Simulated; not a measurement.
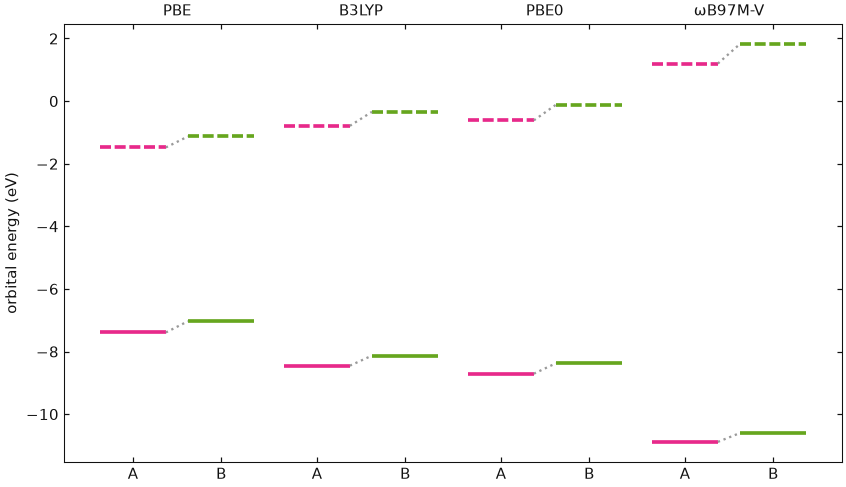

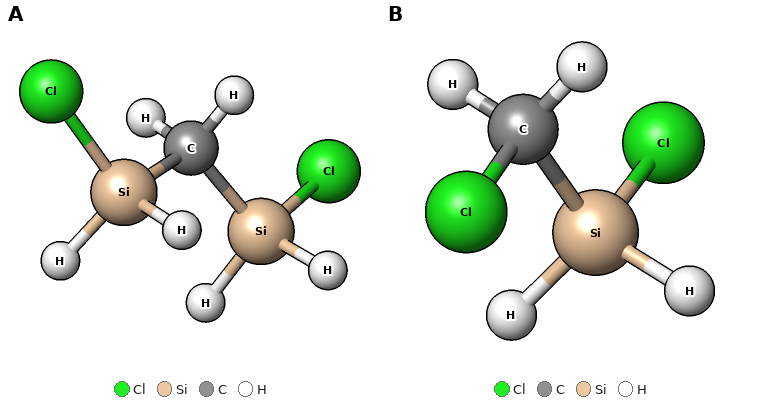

One change: A, CH₆Cl₂Si₂ (SMILES Cl[SiH2]C[SiH2]Cl), becomes B, CH₄Cl₂Si (SMILES ClC[SiH2]Cl). SiH₂Cl (bound through Si) on C is replaced by Cl. HOMO (solid) and LUMO (dashed) computed in def2-TZVPP at PBE0-D4/def2-TZVP geometries, both minima by their frequencies, gas phase. Empty levels above zero depend strongly on the basis.

Q: What does the change do to HOMO and LUMO?

A: PBE: the HOMO rises by 0.36 eV, the LUMO rises by 0.35 eV, and the separation goes from 5.91 to 5.90 eV. B3LYP: the HOMO rises by 0.32 eV, the LUMO rises by 0.45 eV, and the separation goes from 7.66 to 7.79 eV. PBE0: the HOMO rises by 0.33 eV, the LUMO rises by 0.50 eV, and the separation goes from 8.09 to 8.26 eV. ωB97M-V: the HOMO rises by 0.28 eV, the LUMO rises by 0.63 eV, and the separation goes from 12.08 to 12.43 eV.

Q: Do the functionals agree on the effect?

A: They agree on the direction for both levels; the HOMO shift lies between 0.28 and 0.36 eV and the LUMO shift between 0.35 and 0.63 eV, while the separations themselves differ by up to 6.5 eV between functionals.

Caveats: one conformer of each flexible molecule.
